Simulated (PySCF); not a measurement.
# CrCl₆−: ligand-field states, part 2 of 2

PySCF 2.14.0. Atoms count from 0. The steps go on from the part before.

### Step 6. Ligand-field states: state-averaged CASSCF (polar angle and twist at [52, 30]°) in water

Job settings and geometry (Å):

```
{"job": {"kind": "lf", "basis": {"metal": "x2c-TZVPall", "ligand": "x2c-SVPall"}, "nevpt": true, "solvent": "water", "reuse": true}, "charge": -1, "metal": "Cr", "open_shell": "d1"}
Cr     0.000000     0.000000     0.000000
Cl     1.674552    -0.448695     1.354455
Cl    -0.448695     1.674552     1.354455
Cl    -1.225857    -1.225857     1.354455
Cl     1.674552     0.448695    -1.354455
Cl    -1.225857     1.225857    -1.354455
Cl    -0.448695    -1.674552    -1.354455
```

Method: state-averaged CASSCF of the metal d shell, SC-NEVPT2 on the averaged canonical orbitals, state-interaction spin-orbit coupling.

What it wrote:

```text
basis functions 156, electrons 127, active (1e, 5o)
start from the orbitals of the previous structure
stage 1: DIIS on the effective Fock matrix, level shift 0.30
cycle   1  E = -3810.9781751685  dE = -3.811e+03  max|g| = 1.692e+00
cycle   2  E = -3813.8000087484  dE = -2.822e+00  max|g| = 5.112e-01
cycle   3  E = -3813.9621475273  dE = -1.621e-01  max|g| = 4.900e-01
cycle   4  E = -3812.3122358179  dE =  1.650e+00  max|g| = 1.485e+00
cycle   5  E = -3811.8929098349  dE =  4.193e-01  max|g| = 1.669e+00
cycle   6  E = -3811.1250629337  dE =  7.678e-01  max|g| = 2.033e+00
cycle   7  E = -3810.2760623586  dE =  8.490e-01  max|g| = 2.019e+00
cycle   8  E = -3807.9285211149  dE =  2.348e+00  max|g| = 2.810e+00
cycle   9  E = -3804.6239618088  dE =  3.305e+00  max|g| = 3.343e+00
cycle  10  E = -3802.4720217310  dE =  2.152e+00  max|g| = 3.735e+00
cycle  11  E = -3801.3672005303  dE =  1.105e+00  max|g| = 3.921e+00
cycle  12  E = -3800.8817298903  dE =  4.855e-01  max|g| = 3.989e+00
cycle  13  E = -3800.7117882036  dE =  1.699e-01  max|g| = 3.999e+00
cycle  14  E = -3806.7930539824  dE = -6.081e+00  max|g| = 3.527e+00
cycle  15  E = -3811.2749857797  dE = -4.482e+00  max|g| = 2.400e+00
stage 2: quasi-Newton rotations from the point of smallest gradient
cycle  18  E = -3814.0746786969  dE = -1.125e-01  max|g| = 1.133e-01
cycle  19  E = -3814.1042315961  dE = -2.955e-02  max|g| = 2.645e-02
cycle  20  E = -3814.1055507498  dE = -1.319e-03  max|g| = 2.378e-02
cycle  21  E = -3814.1066839544  dE = -1.133e-03  max|g| = 3.254e-03
cycle  22  E = -3814.1067295740  dE = -4.562e-05  max|g| = 1.838e-03
cycle  23  E = -3814.1067458907  dE = -1.632e-05  max|g| = 9.812e-04
cycle  24  E = -3814.1067508245  dE = -4.934e-06  max|g| = 5.115e-04
cycle  25  E = -3814.1067522815  dE = -1.457e-06  max|g| = 3.566e-04
cycle  26  E = -3814.1067525323  dE = -2.508e-07  max|g| = 1.111e-04
cycle  27  E = -3814.1067525640  dE = -3.174e-08  max|g| = 4.790e-05
cycle  28  E = -3814.1067525670  dE = -2.993e-09  max|g| = 2.961e-05
cycle  29  E = -3814.1067525690  dE = -1.950e-09  max|g| = 6.941e-06
converged average energy = -3814.1067525690

 mult deg   label        CASSCF/cm-1   NEVPT2/cm-1
   2   1   2A1                 0.0           0.0
   2   2   2E                791.6        5241.7
   2   2   2E              22402.0       27128.2

spin-orbit levels / cm-1
      0.00  x2  2A1 1.00
   5087.55  x2  2E 1.00
   5406.37  x2  2E 1.00
  27088.52  x2  2E 1.00
  27180.65  x2  2E 1.00
```

Wall time 14 s (1 thread of Arm Neoverse V2, shared host); peak memory 0.42 GiB.

Warnings kept with the result: strongly covalent, metal-shell active space is small for this complex.

From this job:

```csv
quantity,value
spin-orbit constant ζ,183 cm⁻¹
```

Powder susceptibility:

```csv
T (K),χT (cm³ K/mol),μ(eff)
2,0.360,1.70
5,0.360,1.70
10,0.360,1.70
20,0.360,1.70
30,0.361,1.70
50,0.362,1.70
75,0.362,1.70
100,0.363,1.71
150,0.365,1.71
200,0.367,1.71
250,0.369,1.72
300,0.371,1.72
```

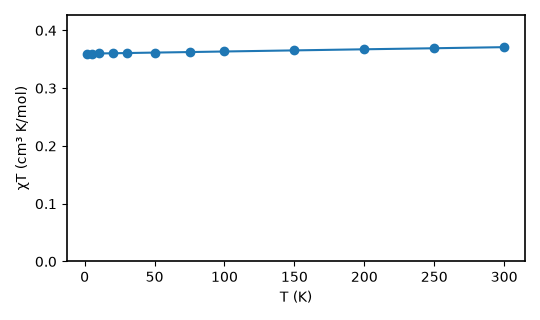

χT against temperature.

### Step 7. Ligand-field states: state-averaged CASSCF (polar angle and twist at [50, 15]°) in water

Job settings and geometry (Å):

```
{"job": {"kind": "lf", "basis": {"metal": "x2c-TZVPall", "ligand": "x2c-SVPall"}, "nevpt": true, "solvent": "water", "reuse": true}, "charge": -1, "metal": "Cr", "open_shell": "d1"}
Cr     0.000000     0.000000     0.000000
Cl     1.670880    -0.219976     1.414133
Cl    -0.644936     1.557012     1.414133
Cl    -1.025944    -1.337037     1.414133
Cl     1.670880     0.219976    -1.414133
Cl    -1.025944     1.337037    -1.414133
Cl    -0.644936    -1.557012    -1.414133
```

Level: state-averaged CASSCF of the metal d shell, SC-NEVPT2 on the averaged canonical orbitals, state-interaction spin-orbit coupling.

What it wrote:

```text
basis functions 156, electrons 127, active (1e, 5o)
start from the orbitals of the previous structure
stage 1: DIIS on the effective Fock matrix, level shift 0.30
cycle   1  E = -3811.3901141819  dE = -3.811e+03  max|g| = 1.333e+00
cycle   2  E = -3813.8412806186  dE = -2.451e+00  max|g| = 3.784e-01
cycle   3  E = -3814.0338659645  dE = -1.926e-01  max|g| = 2.262e-01
cycle   4  E = -3812.2294791759  dE =  1.804e+00  max|g| = 1.328e+00
cycle   5  E = -3811.9131484446  dE =  3.163e-01  max|g| = 1.442e+00
cycle   6  E = -3811.2188776235  dE =  6.943e-01  max|g| = 1.830e+00
cycle   7  E = -3810.7090653044  dE =  5.098e-01  max|g| = 1.893e+00
cycle   8  E = -3809.5040475372  dE =  1.205e+00  max|g| = 2.384e+00
cycle   9  E = -3806.6450692160  dE =  2.859e+00  max|g| = 3.105e+00
cycle  10  E = -3803.9325327518  dE =  2.713e+00  max|g| = 3.373e+00
cycle  11  E = -3802.2456238943  dE =  1.687e+00  max|g| = 3.657e+00
cycle  12  E = -3801.1486080967  dE =  1.097e+00  max|g| = 3.792e+00
cycle  13  E = -3800.9284687424  dE =  2.201e-01  max|g| = 3.911e+00
cycle  14  E = -3810.2816363244  dE = -9.353e+00  max|g| = 2.458e+00
cycle  15  E = -3812.3053262854  dE = -2.024e+00  max|g| = 1.653e+00
stage 2: quasi-Newton rotations from the point of smallest gradient
cycle  18  E = -3814.0704872690  dE = -3.662e-02  max|g| = 1.043e-01
cycle  19  E = -3814.0924310636  dE = -2.194e-02  max|g| = 1.454e-02
cycle  20  E = -3814.0932487668  dE = -8.177e-04  max|g| = 5.544e-03
cycle  21  E = -3814.0934870948  dE = -2.383e-04  max|g| = 3.593e-03
cycle  22  E = -3814.0935286209  dE = -4.153e-05  max|g| = 2.329e-03
cycle  23  E = -3814.0935605062  dE = -3.189e-05  max|g| = 7.970e-04
cycle  24  E = -3814.0935658641  dE = -5.358e-06  max|g| = 4.232e-04
cycle  25  E = -3814.0935670855  dE = -1.221e-06  max|g| = 2.144e-04
cycle  26  E = -3814.0935672346  dE = -1.492e-07  max|g| = 8.537e-05
cycle  27  E = -3814.0935672723  dE = -3.769e-08  max|g| = 3.311e-05
cycle  28  E = -3814.0935672802  dE = -7.878e-09  max|g| = 1.641e-05
cycle  29  E = -3814.0935672816  dE = -1.399e-09  max|g| = 4.138e-06
converged average energy = -3814.0935672816

 mult deg   label        CASSCF/cm-1   NEVPT2/cm-1
   2   1   2A1                 0.0           0.0
   2   2   2E               1567.6        8327.3
   2   2   2E              20760.1       27077.9

spin-orbit levels / cm-1
      0.00  x2  2A1 1.00
   8157.37  x2  2E 1.00
   8500.54  x2  2E 1.00
  27004.85  x2  2E 1.00
  27159.14  x2  2E 1.00
```

Wall time 14 s (1 thread of Arm Neoverse V2, shared host); peak memory 0.42 GiB.

Warnings kept with the result: strongly covalent, metal-shell active space is small for this complex.

From this job:

```csv
quantity,value
spin-orbit constant ζ,180 cm⁻¹
```

Powder susceptibility:

```csv
T (K),χT (cm³ K/mol),μ(eff)
2,0.368,1.72
20,0.369,1.72
100,0.370,1.72
300,0.374,1.73
```

### Step 8. Ligand-field states: state-averaged CASSCF (polar angle and twist at [49.1, 0]°) in water

Job settings and geometry (Å):

```
{"job": {"kind": "lf", "basis": {"metal": "x2c-TZVPall", "ligand": "x2c-SVPall"}, "nevpt": true, "solvent": "water", "reuse": true}, "charge": -1, "metal": "Cr", "open_shell": "d1"}
Cr     0.000000     0.000000     0.000000
Cl     1.662878     0.000000     1.440430
Cl    -0.831439     1.440094     1.440430
Cl    -0.831439    -1.440094     1.440430
Cl     1.662878     0.000000    -1.440430
Cl    -0.831439     1.440094    -1.440430
Cl    -0.831439    -1.440094    -1.440430
```

With the program's defaults for keys left out, this is: state-averaged CASSCF of the metal d shell, SC-NEVPT2 on the averaged canonical orbitals, state-interaction spin-orbit coupling.

What it wrote:

```text
basis functions 156, electrons 127, active (1e, 5o)
start from the orbitals of the previous structure
stage 1: DIIS on the effective Fock matrix, level shift 0.30
cycle   1  E = -3811.7936912612  dE = -3.812e+03  max|g| = 1.191e+00
cycle   2  E = -3813.8752164847  dE = -2.082e+00  max|g| = 3.965e-01
cycle   3  E = -3814.0463783343  dE = -1.712e-01  max|g| = 1.459e-01
cycle   4  E = -3811.3822212037  dE =  2.664e+00  max|g| = 2.030e+00
cycle   5  E = -3807.3448596554  dE =  4.037e+00  max|g| = 3.772e+00
cycle   6  E = -3804.0358517696  dE =  3.309e+00  max|g| = 4.149e+00
cycle   7  E = -3802.3415693753  dE =  1.694e+00  max|g| = 3.847e+00
cycle   8  E = -3801.8804351204  dE =  4.611e-01  max|g| = 3.808e+00
cycle   9  E = -3801.5453873851  dE =  3.350e-01  max|g| = 3.763e+00
cycle  10  E = -3801.3449758778  dE =  2.004e-01  max|g| = 3.798e+00
cycle  11  E = -3801.2132943407  dE =  1.317e-01  max|g| = 3.814e+00
cycle  12  E = -3801.2703479011  dE = -5.705e-02  max|g| = 3.798e+00
cycle  13  E = -3801.3599669447  dE = -8.962e-02  max|g| = 3.781e+00
cycle  14  E = -3804.2974980271  dE = -2.938e+00  max|g| = 3.435e+00
cycle  15  E = -3808.4773808439  dE = -4.180e+00  max|g| = 2.278e+00
stage 2: quasi-Newton rotations from the point of smallest gradient
cycle  18  E = -3814.0677978008  dE = -2.142e-02  max|g| = 1.096e-01
cycle  19  E = -3814.0849610394  dE = -1.716e-02  max|g| = 3.917e-02
cycle  20  E = -3814.0866672363  dE = -1.706e-03  max|g| = 6.219e-03
cycle  21  E = -3814.0868544414  dE = -1.872e-04  max|g| = 4.577e-03
cycle  22  E = -3814.0869384134  dE = -8.397e-05  max|g| = 2.604e-03
cycle  23  E = -3814.0869589043  dE = -2.049e-05  max|g| = 1.479e-03
cycle  24  E = -3814.0869730899  dE = -1.419e-05  max|g| = 6.304e-04
cycle  25  E = -3814.0869756112  dE = -2.521e-06  max|g| = 3.897e-04
cycle  26  E = -3814.0869760201  dE = -4.090e-07  max|g| = 1.295e-04
cycle  27  E = -3814.0869760714  dE = -5.122e-08  max|g| = 5.594e-05
cycle  28  E = -3814.0869760882  dE = -1.683e-08  max|g| = 2.353e-05
cycle  29  E = -3814.0869760920  dE = -3.812e-09  max|g| = 1.069e-05
cycle  30  E = -3814.0869760926  dE = -6.212e-10  max|g| = 3.257e-06
converged average energy = -3814.0869760926

 mult deg   label        CASSCF/cm-1   NEVPT2/cm-1
   2   1   2A1'                0.0           0.0
   2   2   2E'              1952.8        9530.7
   2   2   2E''            20145.6       27034.8

spin-orbit levels / cm-1
      0.00  x2  2A1' 1.00
   9354.60  x2  2E' 1.00
   9708.84  x2  2E' 1.00
  26948.36  x2  2E'' 1.00
  27128.63  x2  2E'' 1.00
```

Run time: 14 s. Hardware: 1 thread of Arm Neoverse V2, shared host; peak memory 0.42 GiB.

Warnings kept with the result: strongly covalent, metal-shell active space is small for this complex.

In short:

```csv
quantity,value
spin-orbit constant ζ,179 cm⁻¹
```

Powder susceptibility:

```csv
T (K),χT (cm³ K/mol),μ(eff)
2,0.370,1.72
20,0.370,1.72
100,0.371,1.72
300,0.374,1.73
```

### Step 9. Ligand field across the series

From the NEVPT2 states (cm⁻¹; the spread is that of the fitted one-electron ligand-field levels):

```csv
step,setting,ground state,next state,orbital spread,ζ,"μ(eff), 300 K"
6,"polar angle and twist at [52, 30]",2A1,2E at 5242,27130,183,1.72
7,"polar angle and twist at [50, 15]",2A1,2E at 8327,27079,180,1.73
8,"polar angle and twist at [49.1, 0]",2A1',2E' at 9531,27036,179,1.73
```

### Step 10. Outcome

The summary covers parts 1 to 2.

| quantity | value |
| --- | --- |
| spin-orbit constant ζ (step 6, state-averaged CASSCF (polar angle and twist at [52, 30]°) in water) | 183 cm⁻¹ |
| ground multiplicity, μ(eff) at 300 K (step 6, 6 donors at 2.20 Å) | 2, 1.72 μB |
| ground multiplicity, μ(eff) at 300 K (step 7, 6 donors at 2.20 Å) | 2, 1.73 μB |
| ground multiplicity, μ(eff) at 300 K (step 8, 6 donors at 2.20 Å) | 2, 1.73 μB |

**Reading.** Steps 2, 3, 4, 5 are set aside: its active space failed the test for the metal's shell. In step 6 ζ is 51 % of the free ion's 360 cm⁻¹: an effective value, diluted by mixing with the ligands. In step 6, χT goes from 0.36 at 2 K to 0.37 cm³ K/mol at 300 K: nearly flat, so one level governs the whole range. The bonding is strongly covalent, and an active space of the metal's shell alone is small for it, so these values are rough.
